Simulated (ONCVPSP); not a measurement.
# Pseudopotential generation for copper: ONCV, LDA (Perdew-Wang 92)

Aim: build the potential from the settings below, then test how well it stands in for the atom: other configurations, scattering, ghost states and the plane-wave cutoff that it needs.

Program: ONCVPSP 4.0.1.1 (patched build). Reference atom: LDA (Perdew-Wang 92), scalar-relativistic, spherical and spin-unpolarised. All values are calculated.

## Step 1: The design

The settings as typed:

```
element                 : copper (Cu, Z = 29)
type                    : optimised norm-conserving Vanderbilt (ONCV)
frozen core             : [Ne]
valence charge          : 19
reference configuration : 3s2 3p6 3d10 4s1
partial waves           : 3s+4s: rc 1.35 bohr, ncon 3, nbas 7, qcut 8.4 1/bohr, 2 projectors; 3p: rc 0.85 bohr, ncon 4, nbas 8, qcut 16.1 1/bohr, 3 projectors, debl 2 Ha; 3d: rc 0.80 bohr, ncon 4, nbas 8, qcut 23.2 1/bohr, local
local potential         : the d channel
core correction         : Teter function, fcfact 2.25, rcfact 1.45
```

An earlier all-electron run gives the scale for the radii.

All-electron outer shells of the reference configuration (LDA (PZ), scalar-relativistic, ld1.x):

```tsv
shell	level (eV)	outermost node (bohr)	outermost maximum (bohr)
2p	-916.44	–	0.16
3s	-114.15	0.29	0.61
3p	-72.03	0.26	0.62
3d	-5.32	–	0.60
4s	-4.87	0.89	2.24
4p	-0.79	0.98	3.52
```

## Step 2: The generation run

Cu.dat

```
# ATOM AND REFERENCE CONFIGURATION
# atsym  z   nc   nv     iexc    psfile
  Cu 29.00    3    4  -001012      upf
#
#   n    l    f
    1    0    2.00
    2    0    2.00
    2    1    6.00
    3    0    2.00
    3    1    6.00
    3    2   10.00
    4    0    1.00
#
# PSEUDOPOTENTIAL AND OPTIMIZATION
# lmax
    2
#
#   l,   rc,      ep,       ncon, nbas, qcut
    0    1.35    0.00    3    7    8.40
    1    0.85    0.00    4    8   16.10
    2    0.80    0.00    4    8   23.20
#
# LOCAL POTENTIAL
# lloc, lpopt,  rc(5),   dvloc0
    2    5    0.80    0.00
#
# VANDERBILT-KLEINMAN-BYLANDER PROJECTORs
# l, nproj, debl
    0    2    2.50
    1    3    2.00
    2    0    3.00
#
# MODEL CORE CHARGE
# icmod, fcfact, rcfact
    3    2.25    1.45
#
# LOG DERIVATIVE ANALYSIS
# epsh1, epsh2, depsh
   -6.00    5.00    0.04
#
# OUTPUT GRID
# rlmax, drl
    6.00    0.01
#
# TEST CONFIGURATIONS
# ncnf
    4
# nvcnf
#   n    l    f
    4
    3    0    2.00
    3    1    6.00
    3    2   10.00
    4    0    0.00
#
    4
    3    0    2.00
    3    1    6.00
    3    2    9.00
    4    0    0.00
#
    4
    3    0    2.00
    3    1    6.00
    3    2    8.00
    4    0    0.00
#
    4
    3    0    2.00
    3    1    6.00
    3    2    9.00
    4    0    1.00
#
```

Launch:

```sh
$ oncvpsp.x < Cu.dat > Cu.out
```

The output, Cu.out (without the consistency checks and plot data):

```text
ONCVPSP  (Optimized Norm-Conservinng Vanderbilt PSeudopotential)
scalar-relativistic version 4.0.1.1, modified

#   n    l    f        energy (Ha)
    1    0    2.00    -3.2461996E+02
    2    0    2.00    -3.8968717E+01
    2    1    6.00    -3.3678021E+01
    3    0    2.00    -4.1949477E+00
    3    1    6.00    -2.6471307E+00
    3    2   10.00    -1.9566612E-01
    4    0    1.00    -1.7853985E-01

Reference configufation results
  iterations    39
  all-electron total energy (Ha)   -1.65226354D+03

Begin loop to  construct optimized pseudo wave functions
and semi-local pseudopoentials for all angular momenta

Calculating optimized projector #   1

 for l=   0

    Fraction of norm inside rc  0.975107
    Optimizing pswf for qcut=   8.39 a_B^-1,  ecut=  35.22 Ha
    Residual kinetic energy error=  1.03D-06 Ha

    Energy error per electron        Cutoff
         Ha          eV             Ha
         0.01000     0.27211       13.26
         0.00100     0.02721       16.88
         0.00010     0.00272       19.87
         0.00001     0.00027       23.88

Calculating optimized projector #   2

 for l=   0

    Fraction of norm inside rc  0.050120
    Optimizing pswf for qcut=   8.39 a_B^-1,  ecut=  35.22 Ha
    Residual kinetic energy error=  2.53D-06 Ha

    Energy error per electron        Cutoff
         Ha          eV             Ha
         0.01000     0.27211        8.75
         0.00100     0.02721       12.71
         0.00010     0.00272       21.16
         0.00001     0.00027       30.98

WARNING wellstate: negative energy specified for n= 4 l=  1
WARNING scattering state with energy  0.25000000
WARNING will be used for the first projector

   Wellstate for l =  1  n =  4
     eigenvalue =   0.2500
     asymptotic potential =   0.7500
     half-point radius =  3.4956

   Wellstate for l =  1  n =  5
     eigenvalue =   2.2500
     asymptotic potential =   2.7500
     half-point radius =  2.7763

Calculating optimized projector #   1

 for l=   1

    Fraction of norm inside rc  0.682916
    Optimizing pswf for qcut=  16.10 a_B^-1,  ecut= 129.61 Ha
    Residual kinetic energy error=  5.41D-07 Ha

    Energy error per electron        Cutoff
         Ha          eV             Ha
         0.01000     0.27211       34.45
         0.00100     0.02721       77.57
         0.00010     0.00272       98.60
         0.00001     0.00027      113.39

Calculating optimized projector #   2

 for l=   1

    Fraction of norm inside rc  0.033895
    Optimizing pswf for qcut=  16.10 a_B^-1,  ecut= 129.61 Ha
    Residual kinetic energy error=  7.41D-08 Ha

    Energy error per electron        Cutoff
         Ha          eV             Ha
         0.01000     0.27211       24.83
         0.00100     0.02721       35.38
         0.00010     0.00272       79.01
         0.00001     0.00027      100.70

Calculating optimized projector #   3

 for l=   1

    Fraction of norm inside rc  0.035289
    Optimizing pswf for qcut=  16.10 a_B^-1,  ecut= 129.61 Ha
    Residual kinetic energy error=  2.15D-07 Ha

    Energy error per electron        Cutoff
         Ha          eV             Ha
         0.01000     0.27211       27.66
         0.00100     0.02721       38.87
         0.00010     0.00272       84.59
         0.00001     0.00027      104.57

Calculating optimized projector #   1

 for l=   2

    Fraction of norm inside rc  0.451480
    Optimizing pswf for qcut=  23.19 a_B^-1,  ecut= 268.89 Ha
    Residual kinetic energy error=  1.46D-05 Ha

    Energy error per electron        Cutoff
         Ha          eV             Ha
         0.01000     0.27211      133.88
         0.00100     0.02721      166.33
         0.00010     0.00272      195.06
         0.00001     0.00027      527.38

Construct Vanderbilt / Kleinmman-Bylander projectors

B matrix Hermiticity error, ll=   0
   1   2    4.2255E-04

  Orthonormal projector coefficients  3.4949E+01  2.2419E+00

B matrix Hermiticity error, ll=   1
   1   2    3.5875E-04
   1   3   -6.9382E-04
   2   3    7.8605E-05

  Orthonormal projector coefficients  3.3154E+01  6.2573E+00  4.2182E+00

Model core correction analysis
  based on d2Exc/dn_idn_j

d2excae - all-electron derivatives

   -4.111604D-02   -3.848420D-02   -2.743010D-02   -1.784614D-03
   -3.848430D-02   -3.698857D-02   -2.694409D-02   -2.188155D-03
   -2.743036D-02   -2.694427D-02   -2.406293D-02   -7.434485D-03
   -1.784612D-03   -2.188100D-03   -7.431552D-03   -3.348891D-02

d2excps - pseudofunction derivatives with no core correction

   -4.960050D-02   -4.064659D-02   -3.173847D-02   -2.320031D-03
   -4.064690D-02   -3.970799D-02   -3.046077D-02   -2.252514D-03
   -3.173893D-02   -3.046096D-02   -2.643228D-02   -7.605094D-03
   -2.320161D-03   -2.252460D-03   -7.602164D-03   -3.351536D-02

rms 2nd derivative error    3.130978E-03

rmatch, rhocmatch    0.3397   95.1766

Teter function model core charge with specified parameters

d2excps - pseudofunction derivatives with core correction

   -4.153399D-02   -3.784278D-02   -2.914377D-02   -1.906968D-03
   -3.784275D-02   -3.819889D-02   -2.907580D-02   -2.118068D-03
   -2.914394D-02   -2.907599D-02   -2.513078D-02   -7.479898D-03
   -1.906963D-03   -2.118010D-03   -7.476965D-03   -3.349403D-02

rms 2nd derivative error    1.078431E-03

Pseudoatom total energy -198.164700

Diagnostic tests using Vanderbilt-Kleinman-Bylander pseudopotentials
  1 or more projectors used as specified by nproj input data

   l    rcore       rmatch      e in        delta e   norm test  slope test

   0   1.3525947   1.3936624  -4.1949477   0.0000101   1.0002237   1.0001964
   0   1.3525947   1.3936624  -0.1785398   0.0000062   1.0000513   1.0000215

   1   0.8533421   0.8792514  -2.6471307  -0.0000297   1.0002136   1.0002833
   1   0.8533421   0.8792514   0.2500000   0.0000757   1.0004854   1.0004854
   1   0.8533421   0.8792514   2.2500000   0.0001175   1.0006211   1.0006211

   2   0.8037914   0.8281963  -0.1956661   0.0000232   1.0000130   0.9999896

 Testing for bound ghosts
   n   l    E NL Schr. Eq   E Basis Diag.   E Cutoff

   1   0       -4.194938       -4.194682    104.23
   2   0       -0.178534       -0.062483    104.23

   2   1       -2.647160       -2.644689    542.31

 Testing for highly-localized positive-energy ghosts
       l    <radius>/rc     E Basis Diag.   E Cutoff

       0        0.327449        2.872799    104.23  WARNING - GHOST(+)

Test configuration 0

   n   l     f        eae           eps        diff
   1   0  2.0000 -324.61996195
   2   0  2.0000  -38.96871653
   2   1  6.0000  -33.67802090
   3   0  2.0000   -4.19494765   -4.19493751    1.01D-05
   3   1  6.0000   -2.64713068   -2.64716039   -2.97D-05
   3   2 10.0000   -0.19566612   -0.19564290    2.32D-05
   4   0  1.0000   -0.17853985   -0.17853364    6.20D-06

    Total energies and differences
      AE_ref= -1.65226354D+03  AE_tst= -1.65226354D+03  dif=  0.00D+00
      PS_ref= -1.98164700D+02  PS_tst= -1.98164700D+02  dif= -3.13D-13
      PSP excitation error=  3.13D-13

Test configuration 1

psatom: WARNING lschvkbb convergence error n,l,iter=   3   2  27
ea(ii),et,emin,emax -3.240232E-01 -3.564255E-01 -3.564255E-01 -3.564255E-01
run_config: WARNING for fully non-local PS atom, stg. 1
 WARNING no output for configuration 2

Test configuration 2

   n   l     f        eae           eps        diff
   1   0  2.0000 -325.56606652
   2   0  2.0000  -39.91728589
   2   1  6.0000  -34.62600406
   3   0  2.0000   -5.13741963   -5.13820857   -7.89D-04
   3   1  6.0000   -3.58579148   -3.58600461   -2.13D-04
   3   2  9.0000   -1.10195248   -1.10204678   -9.43D-05

    Total energies and differences
      AE_ref= -1.65226354D+03  AE_tst= -1.65115671D+03  dif=  1.11D+00
      PS_ref= -1.98164700D+02  PS_tst= -1.97057837D+02  dif=  1.11D+00
      PSP excitation error= -3.32D-05

Test configuration 3

psatom: WARNING lschvkbb convergence error n,l,iter=   3   2   3
ea(ii),et,emin,emax -1.956429E-01 -2.152072E-01 -2.152072E-01 -2.152072E-01
run_config: WARNING for fully non-local PS atom, stg. 1
 WARNING no output for configuration 4

Test configuration 4

   n   l     f        eae           eps        diff
   1   0  2.0000 -325.16106617
   2   0  2.0000  -39.52375954
   2   1  6.0000  -34.23148671
   3   0  2.0000   -4.73655869   -4.73784127   -1.28D-03
   3   1  6.0000   -3.18461242   -3.18508724   -4.75D-04
   3   2  9.0000   -0.70584087   -0.70574696    9.39D-05
   4   0  1.0000   -0.51184258   -0.51188557   -4.30D-05

    Total energies and differences
      AE_ref= -1.65226354D+03  AE_tst= -1.65182606D+03  dif=  4.37D-01
      PS_ref= -1.98164700D+02  PS_tst= -1.97727280D+02  dif=  4.37D-01
      PSP excitation error=  6.03D-05
```

Run time: 2.7 s. Hardware: 1 thread of AMD EPYC 9R45, shared host.

The projector energies used in the p channel were -2.647, 0.250, 2.250 Ha; the program set a typed value aside.

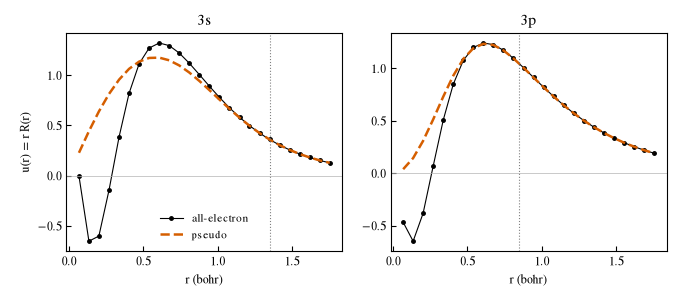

All-electron and pseudo partial waves (3s, 3p), with the matching radii dotted. The curves join 26 sampled radii, too few to resolve the innermost nodes.

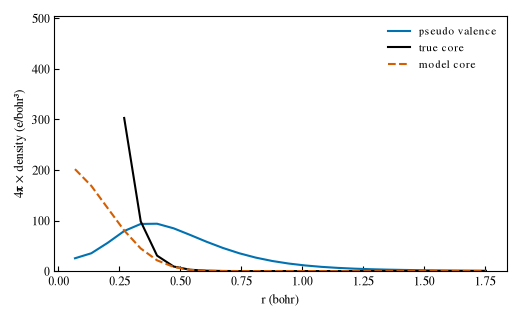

Valence density, true core and model core. The true core is left out near the nucleus, where the program caps it.

## Step 3: Transferability, from the output's test configurations

2 tests gave no usable energy difference (3s2 3p6 3d10 4s0; 3s2 3p6 3d8 4s0).

Excitation and ionisation energies from 3s2 3p6 3d10 4s1, with the error of the potential.

| valence configuration | charge | ΔE all-electron (eV) | error AE − PS (meV) |
| --- | --- | --- | --- |
| 3s2 3p6 3d9 4s0 | +2 | 30.118 | -0.9 |
| 3s2 3p6 3d9 4s1 | +1 | 11.904 | +1.6 |

## Step 4: Logarithmic derivatives

Taken from the files of the generation run. The phase is arctan(r·R′/R) of the radial function R, unwrapped, with energies in Ha. A pole is an energy at which the radial function vanishes at the test radius. The pseudo phase is shifted by a multiple of π to meet the all-electron one at the reference energy. Levels narrower than the energy grid can be missing from the poles. The last column is the largest difference on the grid between −0.5 and +0.5 Ha.

| channel | radius (bohr) | reference (Ha) | poles AE | poles PS | window around the reference with phases within 0.05 rad (Ha) | largest difference near zero (rad) |
| --- | --- | --- | --- | --- | --- | --- |
| s | 1.37 | -0.18 | -3.88 | -3.88, 2.90 | below 2.4 | 0.001 |
| p | 0.86 | -2.65 | 1.92 | 1.92 | the whole range | 0.000 |
| d | 0.81 | -0.20 | 4.36 | 4.51 | the whole range | 0.000 |

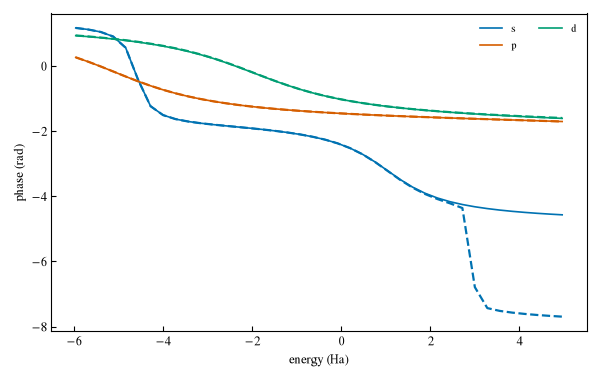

Phases by channel: all-electron solid, pseudo dashed.

## Step 5: Plane-wave cutoff and ghosts

From the same output: the cutoffs (Ha) at which the residual kinetic energy of the hardest occupied pseudo-wave falls to 1 and 0.1 mHa per electron are 166 Ha and 195 Ha.

The program's own ghost test: no bound ghost flagged; GHOST(+) flagged for s at 78.2 eV.

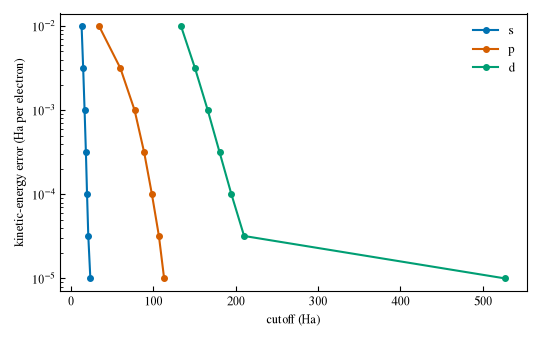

Convergence profile of the first projector's wave in each channel.

## Step 6: Outcome

| quantity | value |
| --- | --- |
| cutoffs for 1 and 0.1 mHa per electron, occupied waves | 166 Ha and 195 Ha |
| bound ghosts | none found |
| GHOST(+) flags | s at 78 eV |
| largest test error (AE − PS) | +1.6 meV, for 3s2 3p6 3d9 4s1 (2 tests unsolved) |
| largest phase difference near zero energy, channels read | 0.001 rad |
| rms error of d²Exc/dn², without and with the model core | 3.13 and 1.08 mHa |
| projector energies reset by the program | p: -2.647, 0.250, 2.250 Ha |

By total energies transferability is very good where solved: the largest error is 1.6 meV on 11.9 eV, for 3s2 3p6 3d9 4s1. Of the tests 2 gave no usable energy difference, which is a warning in itself. By its cutoff, 166 Ha for the looser tolerance, it is very hard. At the looser tolerance the 3d wave is the slowest; 3p needs 78 Ha. It is free of bound ghosts as far as tested. Near zero energy the phases of the channels with partial waves agree within 0.001 rad. The program also flags highly localised states, GHOST(+) (s). All of this concerns the isolated atom, not yet a solid.
